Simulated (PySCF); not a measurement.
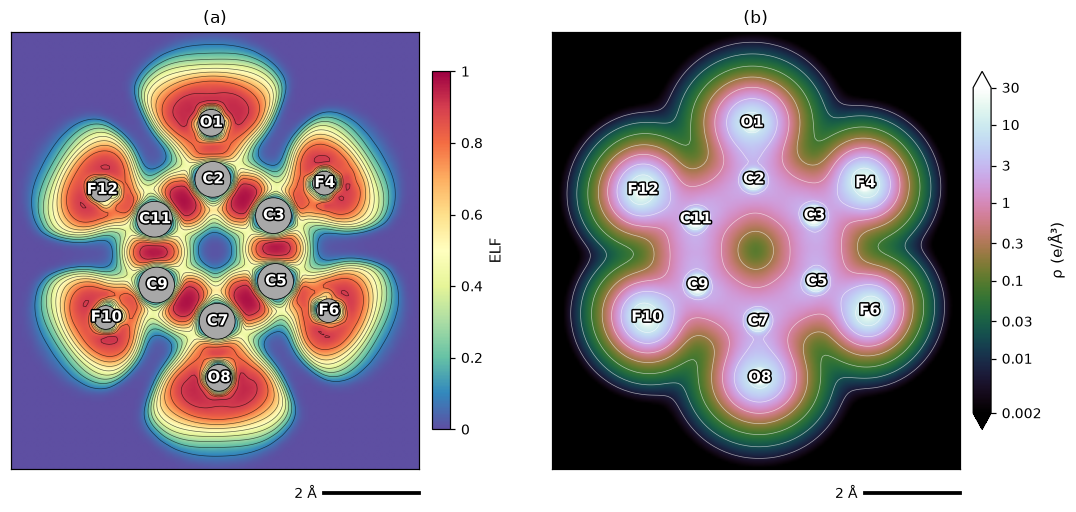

*C6F4O2 (SMILES O=C1[C](F)C(=[F+])C(=O)C(F)=C1F) (charge +1, doublet). (a) electron localisation function; (b) electron density on the molecular plane. Grey discs cover the atomic cores in the ELF map.*

Geometry: PBE0-D3(BJ)/def2-SVP.

All numbers below come from PySCF, DFT single point, gas phase, functional wB97X.

```xyz
12

O     2.6892   -0.0478    0.0123
C     1.4948   -0.0223   -0.0208
C     0.6705   -1.2460   -0.2350
F     1.3039   -2.3343   -0.4291
C    -0.7158   -1.2408   -0.1211
F    -1.3821   -2.3222   -0.2270
C    -1.4985    0.0211    0.0051
O    -2.6928    0.0471   -0.0288
C    -0.6743    1.2448    0.2198
F    -1.3075    2.3332    0.4141
C     0.7121    1.2396    0.1061
F     1.3789    2.3205    0.2122
```

What does the map show?

Answer.
- Atoms in the plane: O, C and F.
- C–O (1.20 Å): ρ at the midpoint is about 3.4 e/Å³; the ELF peaks at about 0.85 between the atoms: a short, multiple covalent bond.
- C–F (1.27 Å): the density is about 2.8 e/Å³ at the midpoint; the ELF peaks at about 0.85 between the atoms: a polar covalent bond.
- C–C (1.39 Å): the density is about 2.2 e/Å³ at the midpoint; the ELF peaks at about 0.95 between the atoms; a covalent bond.
- C–C (1.49 Å): ρ is about 1.8 e/Å³ halfway; the ELF peaks at about 1 between the atoms: localised, covalent bonding.
- The ELF also peaks beside O8, F10, F6, F12, F4 and O1, away from the bonds: non-bonding electrons, paired or unpaired.

The PySCF run behind this (12 atoms in its input) took 32 s of wall time on one thread of Arm Neoverse V2, with a peak memory of 1.3 GiB. The host was shared with other jobs.
